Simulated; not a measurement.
System: LuSc.

Input

```
crystal:
  lattice:
    - [5.0847963423, 0.0, 0.0]
    - [0.0, 3.2790208644, 0.0]
    - [0.0, 0.0, 5.6641897449]
  atoms:
    - { symbol: Lu, position: [0.75, 0.0, 0.329119244] }
    - { symbol: Lu, position: [0.25, 0.0, 0.670880756] }
    - { symbol: Sc, position: [0.25, 0.5, 0.1644537104] }
    - { symbol: Sc, position: [0.75, 0.5, 0.8355462896] }
basis:
  ecutwfc: 420
kpoints:
  mp_grid: { grid: [8, 10, 6] }
hamiltonian:
  xc: pbe
scf:
  occupations: { method: gaussian, width: 0.1 }
output:
  forces: true
  stress: true
  eigenvalues: true
  write_density: true
  write_potential: true
  elf: true
  volumetric_format: npy
relax:
  adjacent_minimum: "off"
  f_tol: 0.01
  max_steps: 30
  cell: { stress_tol: 0.1, fix: [volume] }
```

Command:

```sh
dft run input.yaml --threads 1 --pin off --max-ram 2560MiB --backend cpu --events-out ev --progress --plain --runs-dir out
```

Below, planes, directions and counts refer to the conventional cell (a = 5.08 Å, b = 3.28 Å, c = 5.66 Å, α = 90.00°, β = 90.00°, γ = 90.00°).

The fields are those of the relaxed geometry.

Space group Pmma; a cell that goes back to a database of computed crystals (as listed there, or changed since), not necessarily the ambient phase; a generated structure, not necessarily the stable one; changed on purpose from its base cell (volume × 0.88, shape and atoms relaxed); computed pressure about 8 GPa in this cell.

Computed with an electronic-structure code, DFT PBE, scalar-relativistic, plane waves, PAW.

**What will maps of the valence pseudo-density and electron localisation function show?**

Lu–Sc (3.24 Å): ρ at the midpoint is about 0.13 e/Å³; the ELF is about 0.20 at the midpoint (no localised pair shows between them).
The ELF has a maximum of about 0.75 in the space between the atoms, on no atom or two-centre bond.

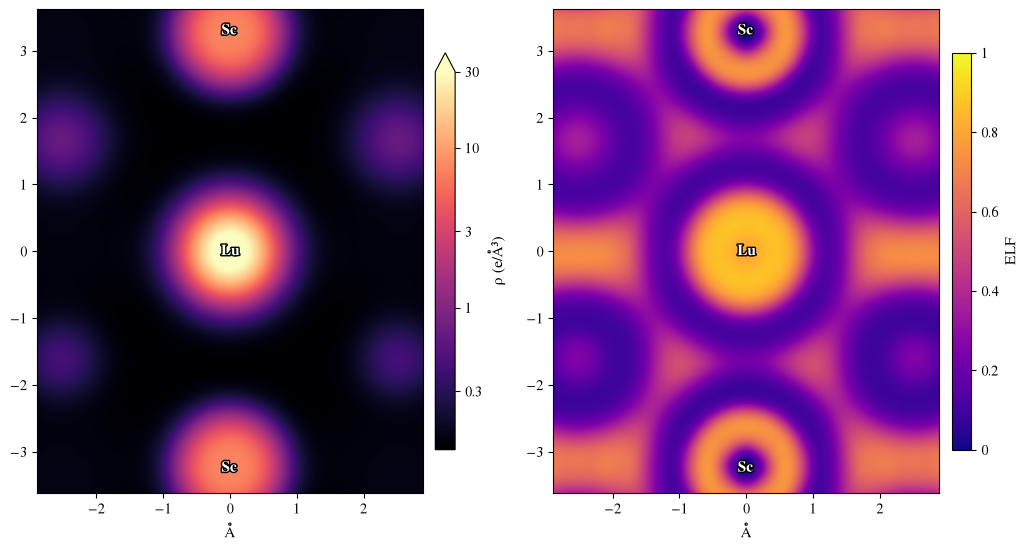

Computed valence pseudo-density and electron localisation function on the (011) plane of the conventional cell, in this order. 

In a PAW calculation such maps are meaningful between the atoms, not at the nuclei.

Run time: the PBE fixed-volume relaxation behind this (4 atoms in its input) took 81 s of wall time on one thread of Intel Xeon at 2.7 GHz, with a peak memory of 0.67 GiB. The host was shared with other jobs. The program was a development build.
